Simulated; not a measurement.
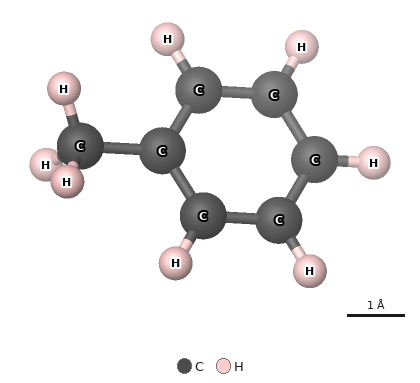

*The input geometry (ball-and-stick view, seen at a tilt).*

Bond lengths as drawn: C–C 1.38 to 1.50 Å and C–H 1.08 to 1.09 Å.

## C$_{7}$H$_{8}$ (charge +1): geometry relaxation

The run: geometry relaxation of C$_{7}$H$_{8}$, charge +1, multiplicity 2. Method and program: UKS PBE-D4/def2-SVP.

The geometry comes from this level: GFN2-xTB.

### Input
```yaml
crystal:
  periodic: [false, false, false]
  atoms:
    - { symbol: C, position_ang: [-2.43675, -0.10906, 0.00144] }
    - { symbol: C, position_ang: [-0.93936, -0.04184, 0.0075] }
    - { symbol: C, position_ang: [-0.17761, -1.18976, 0.18243] }
    - { symbol: C, position_ang: [1.20446, -1.12993, 0.17742] }
    - { symbol: C, position_ang: [1.84633, 0.08302, -0.00371] }
    - { symbol: C, position_ang: [1.09747, 1.2331, -0.18429] }
    - { symbol: C, position_ang: [-0.28443, 1.16941, -0.17869] }
    - { symbol: H, position_ang: [-2.86852, 0.82177, 0.35951] }
    - { symbol: H, position_ang: [-2.78935, -0.9269, 0.62718] }
    - { symbol: H, position_ang: [-2.79962, -0.26646, -1.01502] }
    - { symbol: H, position_ang: [-0.67359, -2.13929, 0.32702] }
    - { symbol: H, position_ang: [1.78239, -2.03199, 0.31855] }
    - { symbol: H, position_ang: [2.92519, 0.13266, -0.0015] }
    - { symbol: H, position_ang: [1.59153, 2.1835, -0.32672] }
    - { symbol: H, position_ang: [-0.86422, 2.07113, -0.31747] }
magnetization:
  spin_polarized: true
  initial_magnetization: 1
total_charge: 1
basis:
  gaussian: { orbitals: def2-SVP }
hamiltonian:
  xc: pbe
  dispersion: d4
relax:
  f_tol: 0.03
  max_steps: 200
```

Hardware: 4 threads of Intel Xeon @ 2.50GHz (Skylake/Cascade Lake), 189 GiB of memory available, shared host.

Launched with:
```bash
dft run input.yaml --threads 4 --pin off --max-ram 10240MiB --backend cpu --events-out ev --progress --plain --runs-dir out
```

### Log
```
The last accepted step is kept in [file] (removed where the run ends without a failure and the disk answers)
Engine: dft, x86_64-unknown-linux-gnu
Functional definition: PBE
  parameter kappa = 0.804
  parameter beta = 0.06672455060314922
  exchange = pbe_x(kappa = kappa, mu = beta*pi^2/3)
  correlation = pbe_c(beta = beta)
1570 factors; their error is unknown
mean field evaluation 1: about -7349.5020 eV, gradient 5.4e1 eV
mean field evaluation 2: about -7338.8581 eV, gradient 7.0e1 eV
mean field evaluation 4: about -7364.8582 eV, gradient 1.1e1 eV
mean field evaluation 8: about -7365.6473 eV, gradient 9.1e-1 eV
mean field evaluation 16: about -7365.5573 eV, gradient 5.5e-2 eV
mean field evaluation 32: about -7365.5573 eV, gradient 3.3e-6 eV
mean field -7365.55730148 eV, -270.6792382752 hartree, gradient 3.3e-6 eV, S^2 0.754952; 3 other end points of the search recorded, 0 dependent functions left out
the calculation of the forces begins
reference -7365.55734114 eV, -270.6792397329 hartree; 25, 24 occupied and 113, 114 virtual orbitals, 1570 factors
relax step   1: F+E_penalty+E_count = -7365.89950628 eV  Δ(F+E_penalty+E_count) = +0.000e0 eV  max|allowed force component| = 2.796e0 eV/Å  Δτ_max = 0.0000 Å  (95 SCF iters, accepted)
these checks for a lower state are left out or cut short: starts, cluster_reference, orbital_swaps, neighbouring_geometries, increment
1570 factors; their error is unknown
mean field -7365.86175332 eV, -270.6904266742 hartree, gradient 1.8e-5 eV, S^2 0.755622; 0 other end points of the search recorded, 0 dependent functions left out
the calculation of the forces begins
reference -7365.86179344 eV, -270.6904281485 hartree; 25, 24 occupied and 113, 114 virtual orbitals, 1570 factors
relax step   2: F+E_penalty+E_count = -7366.20073031 eV  Δ(F+E_penalty+E_count) = -3.012e-1 eV  max|allowed force component| = 1.106e0 eV/Å  Δτ_max = 0.0501 Å  (42 SCF iters, accepted)
these checks for a lower state are left out or cut short: starts, cluster_reference, orbital_swaps, neighbouring_geometries, increment
1570 factors; their error is unknown
mean field -7365.89777671 eV, -270.6917505091 hartree, gradient 2.4e-5 eV, S^2 0.755901; 0 other end points of the search recorded, 0 dependent functions left out
the calculation of the forces begins
reference -7365.89781700 eV, -270.6917519900 hartree; 25, 24 occupied and 113, 114 virtual orbitals, 1570 factors
relax step   3: F+E_penalty+E_count = -7366.23547232 eV  Δ(F+E_penalty+E_count) = -3.474e-2 eV  max|allowed force component| = 1.981e-1 eV/Å  Δτ_max = 0.0253 Å  (40 SCF iters, accepted)
these checks for a lower state are left out or cut short: starts, cluster_reference, orbital_swaps, neighbouring_geometries, increment
1570 factors; their error is unknown
mean field evaluation 64: about -7365.8965 eV, gradient 3.0e-4 eV
mean field -7365.89647015 eV, -270.6917024941 hartree, gradient 1.6e-5 eV, S^2 0.755920; 0 other end points of the search recorded, 0 dependent functions left out
the calculation of the forces begins
reference -7365.89651046 eV, -270.6917039754 hartree; 25, 24 occupied and 113, 114 virtual orbitals, 1570 factors
relax step   4: F+E_penalty+E_count = -7366.23415972 eV  Δ(F+E_penalty+E_count) = +1.313e-3 eV  max|allowed force component| = 2.268e-1 eV/Å  Δτ_max = 0.0142 Å  (38 SCF iters, rejected (line search))
these checks for a lower state are left out or cut short: starts, cluster_reference, orbital_swaps, neighbouring_geometries, increment
1570 factors; their error is unknown
mean field -7365.89899290 eV, -270.6917952035 hartree, gradient 2.0e-5 eV, S^2 0.755919; 0 other end points of the search recorded, 0 dependent functions left out
the calculation of the forces begins
reference -7365.89903321 eV, -270.6917966846 hartree; 25, 24 occupied and 113, 114 virtual orbitals, 1570 factors
relax step   5: F+E_penalty+E_count = -7366.23668915 eV  Δ(F+E_penalty+E_count) = -1.217e-3 eV  max|allowed force component| = 1.529e-2 eV/Å  Δτ_max = 0.0068 Å  (38 SCF iters, accepted)
1570 factors; their error is unknown
mean field evaluation 96: about -7365.8990 eV, gradient 3.5e-4 eV
```

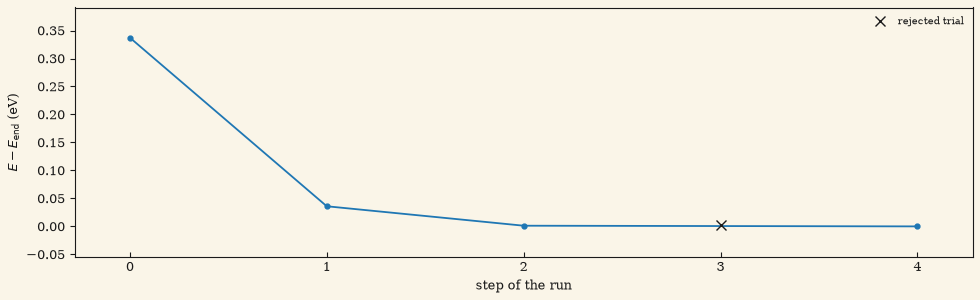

*Progress of the relaxation, step by step (the first geometry is step 0 here and step 1 in the log).*

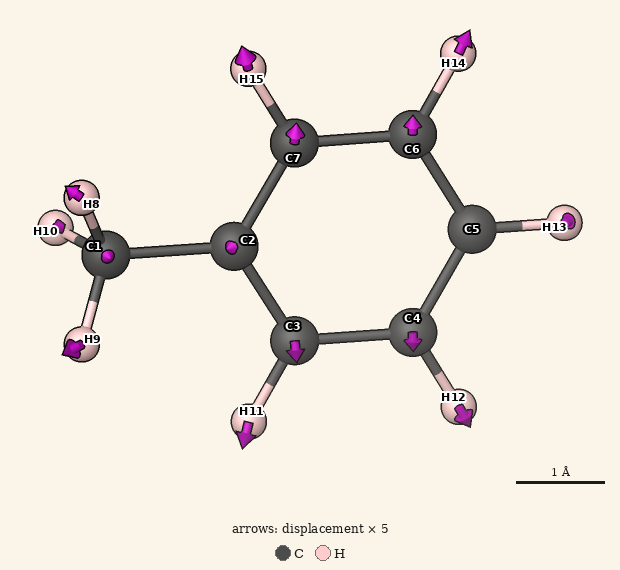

*The starting structure with the displacements as pink arrows, magnified 5 times (ball-and-stick view, seen at a tilt). The two geometries are laid on each other by the best rigid fit.*

The largest moves after the best rigid fit, 0.067 Å, are those of H11 and H15. Largest moves by element: H 0.067 Å, C 0.054 Å. Among the contacts that change: C2–C3 1.389 → 1.447 Å, C4–C5 1.384 → 1.430 Å, C1–H10 1.091 → 1.125 Å, C1–C2 1.499 → 1.472 Å. Among the angles that change: H9–C1–H10 108.6° → 105.3°, H8–C1–H9 109.0° → 111.7°, H8–C1–H10 107.4° → 105.1°. Over 4 geometry steps the energy falls by 0.337 eV. The largest force component goes from 2.8 to 0.015 eV/Å. The line search rejected the trial step at point 3 (counted from 0) and went back. (Atoms are counted from 1 in the order of the input.)

```
mean field -7365.89899290 eV, -270.6917952035 hartree, gradient 2.3e-5 eV, S^2 0.755919; 4 other end points of the search recorded, 0 dependent functions left out
the calculation of the forces begins
reference -7365.89903321 eV, -270.6917966846 hartree; 25, 24 occupied and 113, 114 virtual orbitals, 1570 factors
Total energy: -7366.23672946 eV, -270.7042067929 hartree
Atom 0 at    -2.431963    -0.103827     0.031149 Å, force     0.008424     0.000136     0.005954 eV/Å
Atom 1 at    -0.961353    -0.038851     0.028243 Å, force     0.003072    -0.000860    -0.014430 eV/Å
Atom 2 at    -0.172434    -1.239265     0.201316 Å, force    -0.005320    -0.000923     0.011057 eV/Å
Atom 3 at     1.207504    -1.177114     0.186049 Å, force     0.010354     0.004960    -0.004721 eV/Å
Atom 4 at     1.855193     0.082420    -0.012008 Å, force    -0.015294    -0.000188     0.006950 eV/Å
Atom 5 at     1.096850     1.281036    -0.192568 Å, force     0.010804    -0.004994    -0.003766 eV/Å
Atom 6 at    -0.283238     1.222996    -0.178157 Å, force    -0.006303     0.003072     0.011949 eV/Å
Atom 7 at    -2.907767     0.846907     0.344510 Å, force     0.000625    -0.000156    -0.003304 eV/Å
Atom 8 at    -2.828668    -0.967785     0.600155 Å, force     0.000619    -0.000240    -0.003065 eV/Å
Atom 9 at    -2.772218    -0.265390    -1.028701 Å, force    -0.003138     0.000128    -0.000726 eV/Å
Atom 10 at    -0.690482    -2.198618     0.353060 Å, force    -0.000699     0.002321    -0.000334 eV/Å
Atom 11 at     1.813554    -2.084798     0.324454 Å, force    -0.000426     0.000897    -0.001252 eV/Å
Atom 12 at     2.956038     0.129482    -0.027890 Å, force    -0.001809    -0.000499    -0.003268 eV/Å
Atom 13 at     1.618682     2.238051    -0.341352 Å, force    -0.000422    -0.001300    -0.000987 eV/Å
Atom 14 at    -0.885777     2.134118    -0.314611 Å, force    -0.000487    -0.002353    -0.000056 eV/Å
Dipole moment:    -0.038679    -0.007291    -0.047814 e Å
```

### Trajectory as extended XYZ (Å, eV, eV/Å), 5 frames, from step=1 to step=5
```
15
Properties=species:S:1:pos:R:3:forces:R:3 step=1 energy=-7365.89951
C    -2.4367   -0.1091    0.0014    1.4969   0.1419   0.7822
C    -0.9394   -0.0418    0.0075   -2.7957  -0.1117  -0.0882
C    -0.1776   -1.1898    0.1824    1.4675  -1.6483   0.2425
C     1.2045   -1.1299    0.1774   -1.0891  -1.5283   0.2347
C     1.8463    0.0830   -0.0037    0.9566   0.0646   0.0046
C     1.0975    1.2331   -0.1843   -1.2117   1.4173  -0.2157
C    -0.2844    1.1694   -0.1787    1.3259   1.7517  -0.2878
H    -2.8685    0.8218    0.3595   -0.3371   0.7164   0.0557
H    -2.7894   -0.9269    0.6272   -0.2853  -0.6529   0.1738
H    -2.7996   -0.2665   -1.0150   -0.3410  -0.1819  -0.8886
H    -0.6736   -2.1393    0.3270   -0.2962  -0.6391   0.0955
H     1.7824   -2.0320    0.3185    0.3637  -0.6043   0.0924
H     2.9252    0.1327   -0.0015    0.7914   0.0322  -0.0100
H     1.5915    2.1835   -0.3267    0.3079   0.6332  -0.0958
H    -0.8642    2.0711   -0.3175   -0.3537   0.6091  -0.0953
15
Properties=species:S:1:pos:R:3:forces:R:3 step=2 energy=-7366.20073
C    -2.4364   -0.1067    0.0167    0.6453   0.0819   0.4074
C    -0.9511   -0.0403    0.0160   -1.1064  -0.0450  -0.0358
C    -0.1755   -1.2249    0.1928    0.5573  -0.4803   0.0611
C     1.2063   -1.1636    0.1843   -0.3635  -0.4179   0.0678
C     1.8521    0.0834   -0.0044    0.2890   0.0144  -0.0139
C     1.0971    1.2678   -0.1889   -0.4000   0.3832  -0.0562
C    -0.2848    1.2068   -0.1812    0.5092   0.5149  -0.0910
H    -2.8877    0.8416    0.3547   -0.1136   0.1597  -0.0319
H    -2.8088   -0.9540    0.6179   -0.0991  -0.1574  -0.0165
H    -2.7915   -0.2680   -1.0242   -0.1175  -0.0619  -0.2990
H    -0.6784   -2.1868    0.3395   -0.1334  -0.1382   0.0222
H     1.7957   -2.0759    0.3227    0.1418  -0.1222   0.0239
H     2.9470    0.1317   -0.0126    0.2079   0.0071  -0.0025
H     1.6021    2.2279   -0.3372    0.1295   0.1358  -0.0162
H    -0.8722    2.1204   -0.3224   -0.1466   0.1261  -0.0195
15
Properties=species:S:1:pos:R:3:forces:R:3 step=3 energy=-7366.23547
C    -2.4337   -0.1043    0.0280    0.1158   0.0145   0.1047
C    -0.9597   -0.0389    0.0266   -0.1981  -0.0149  -0.0463
C    -0.1735   -1.2385    0.1996    0.1283  -0.0514   0.0232
C     1.2077   -1.1766    0.1863   -0.0792  -0.0302  -0.0030
C     1.8549    0.0824   -0.0120    0.0524   0.0053   0.0215
C     1.0973    1.2807   -0.1920   -0.0829   0.0212  -0.0087
C    -0.2841    1.2220   -0.1790    0.1210   0.0650   0.0009
H    -2.9040    0.8478    0.3471   -0.0107  -0.0182  -0.0200
H    -2.8247   -0.9675    0.6036   -0.0095   0.0163  -0.0267
H    -2.7783   -0.2664   -1.0284   -0.0114  -0.0048  -0.0363
H    -0.6852   -2.2014    0.3505   -0.0348   0.0218  -0.0007
H     1.8083   -2.0877    0.3270    0.0242   0.0229  -0.0085
H     2.9560    0.1297   -0.0262   -0.0084  -0.0018  -0.0062
H     1.6135    2.2411   -0.3394    0.0261  -0.0220  -0.0023
H    -0.8805    2.1367   -0.3181   -0.0327  -0.0237   0.0082
15
Properties=species:S:1:pos:R:3:forces:R:3 step=4 energy=-7366.23416 accepted=F
C    -2.4332   -0.1035    0.0327    0.0200  -0.0122  -0.0502
C    -0.9624   -0.0406    0.0193    0.0469   0.0409   0.2268
C    -0.1717   -1.2377    0.2045   -0.0516  -0.0355  -0.0912
C     1.2080   -1.1763    0.1843    0.0509   0.0107   0.0486
C     1.8577    0.0833   -0.0071   -0.0891  -0.0180  -0.0856
C     1.0972    1.2797   -0.1938    0.0547   0.0092   0.0429
C    -0.2826    1.2220   -0.1752   -0.0535   0.0008  -0.0903
H    -2.9126    0.8453    0.3457    0.0289   0.0189  -0.0088
H    -2.8339   -0.9667    0.5996    0.0283  -0.0170  -0.0048
H    -2.7675   -0.2638   -1.0284   -0.0516  -0.0059  -0.0248
H    -0.6947   -2.1943    0.3559    0.0300  -0.0202   0.0038
H     1.8182   -2.0814    0.3191   -0.0214  -0.0269   0.0168
H     2.9583    0.1300   -0.0260    0.0037   0.0024   0.0121
H     1.6231    2.2336   -0.3457   -0.0238   0.0285   0.0096
H    -0.8901    2.1297   -0.3112    0.0274   0.0241  -0.0047
15
Properties=species:S:1:pos:R:3:forces:R:3 step=5 energy=-7366.23669
C    -2.4320   -0.1038    0.0311    0.0084   0.0001   0.0060
C    -0.9614   -0.0389    0.0282    0.0031  -0.0009  -0.0144
C    -0.1724   -1.2393    0.2013   -0.0053  -0.0009   0.0111
C     1.2075   -1.1771    0.1860    0.0104   0.0050  -0.0047
C     1.8552    0.0824   -0.0120   -0.0153  -0.0002   0.0069
C     1.0969    1.2810   -0.1926    0.0108  -0.0050  -0.0038
C    -0.2832    1.2230   -0.1782   -0.0063   0.0031   0.0119
H    -2.9078    0.8469    0.3445    0.0006  -0.0002  -0.0033
H    -2.8287   -0.9678    0.6002    0.0006  -0.0002  -0.0031
H    -2.7722   -0.2654   -1.0287   -0.0031   0.0001  -0.0007
H    -0.6905   -2.1986    0.3531   -0.0007   0.0023  -0.0003
H     1.8136   -2.0848    0.3245   -0.0004   0.0009  -0.0013
H     2.9560    0.1295   -0.0279   -0.0018  -0.0005  -0.0033
H     1.6187    2.2381   -0.3414   -0.0004  -0.0013  -0.0010
H    -0.8858    2.1341   -0.3146   -0.0005  -0.0024  -0.0001
```

### Summary

- outcome: converged
- total energy: −7366.2367 eV
- mean-field energy: −7365.8990 eV
- ⟨S²⟩: 0.756
- SCF solution under orbital rotations: stable
- largest force (length of the vector) at the end: 0.017 eV/Å
- wall time: 79 s (CPU time 2.3 min)
- peak memory: 0.24 GiB
